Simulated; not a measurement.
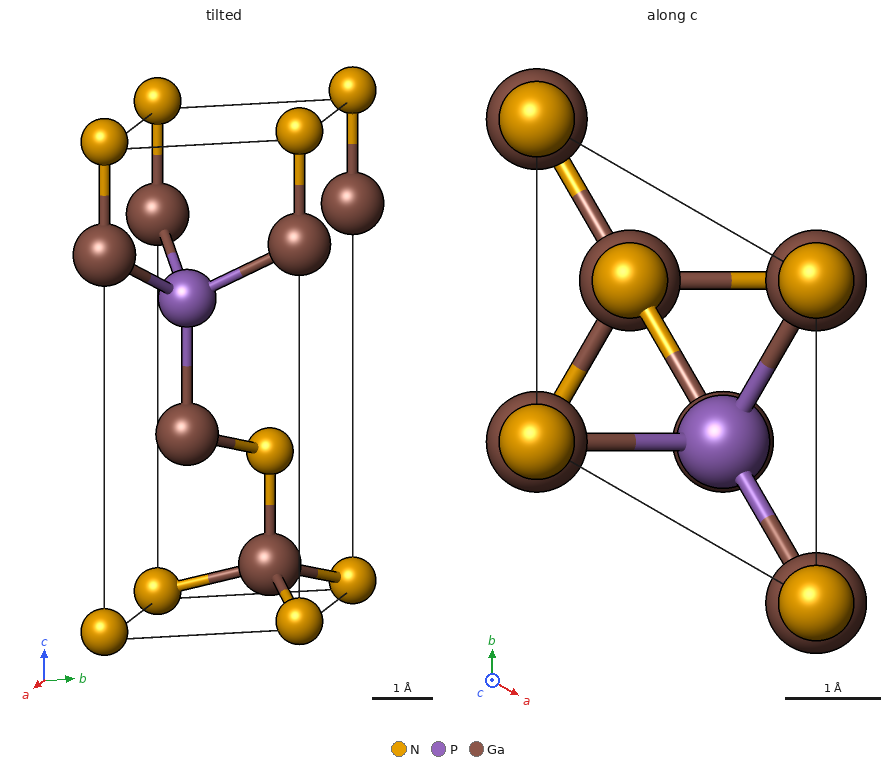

This ball-and-stick model is shown slightly off an axis and along the c axis. The wireframe shows the conventional unit cell.

Ga$_{3}$PN$_{2}$, space group P3m1 (No. 156), a = 3.396 Å, b = 3.396 Å, c = 8.445 Å, α = 90.00°, β = 90.00°, γ = 120.00°. The cell started as a structure type filled with these elements by a generator (whether the compound takes this form wasn't checked). Earlier steps of the study, as a rule a relaxation of our own, may have changed the cell and positions, so they can lie some per cent off the listed ones. It went into a calculation with the program.

This one geometry was computed with an electronic-structure code (DFT, plane waves, PAW) at three levels of theory: PBE with spin-orbit coupling, r2SCAN and PBE. It was relaxed beforehand with r2SCAN.

**Which level gives the highest pressure at this volume, and what does that say about its equilibrium volume?**

Highest: PBE with spin-orbit coupling (4.5 GPa) and PBE (4.5 GPa), which points to the largest equilibrium volume. Lowest, with the smallest volume: r2SCAN (0.0 GPa). Levels within 0.5 GPa of each other can't be told apart.

**How does the band gap change with the level of theory?**

All levels give a metal, though semilocal functionals underestimate gaps and can close a small one.

**Collect the results in a table.**

| level | cutoff (eV) | k-mesh of the run's cell | gap (eV) | pressure (GPa) |
| --- | --- | --- | --- | --- |
| PBE with spin-orbit coupling | 420 | 12×12×4 | metal | 4.5 |
| r2SCAN | 500 | 12×12×4 | metal | 0.0 |
| PBE | 420 | 12×12×4 | metal | 4.5 |

Gaps are taken on the k-mesh, the band path or extra points of each run.

Time and hardware: 3 timed runs behind this (inputs of 6 atoms) took 4.6 to 20 s of wall time each, on 4 threads of Intel Xeon 6975P-C (Granite Rapids). Of these: PBE band structure, 4.6 s; r2SCAN single point, 6.5 s. Launch command: `dft run input.yaml --threads 4 --pin off --max-ram 6451MiB --backend cpu --events-out ev --progress --plain --runs-dir out`. The times give a sense of scale, and aren't a controlled comparison. The hosts were shared, and the program was a development build.
